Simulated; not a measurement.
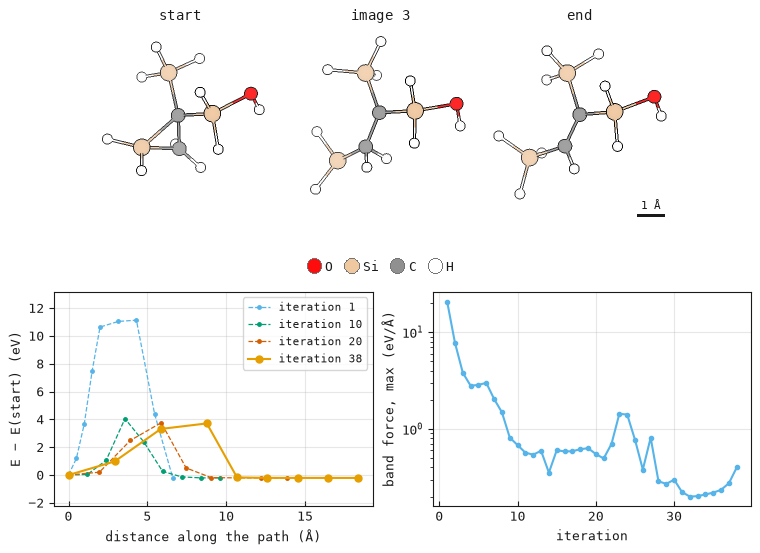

A nudged-elastic-band calculation for C₂H₁₀OSi₃. Images are numbered from 0 (start) to 8 (end). The plot follows the band through its iterations. Style: ball-and-stick. Shown at a tilt.

Level of theory: RKS revPBE/STO-3G. Settings: 7 movable images; climbing image; force threshold 0.05 eV/Å; iteration limit 38; starting path through a guess of the saddle point.

Question: Judge this run.

Answer: The result isn't final. The band hadn't converged when the run stopped after 38 iterations. The largest component of the band force went from 21 to 0.4 eV/Å. The barrier read from it is provisional, though the highest image hardly moved in the last two iterations. The first iteration put the highest image at 11.13 eV. The energy climbs by 3.71 eV to image 3 and then falls by 3.92 eV, so the end point sits at −0.21 eV.

Limits of the set-up: STO-3G is a minimal basis, so the numbers are rough.

The run took 18 min on 1 thread of Arm Neoverse V1, on a shared host, peak memory 0.12 GiB.
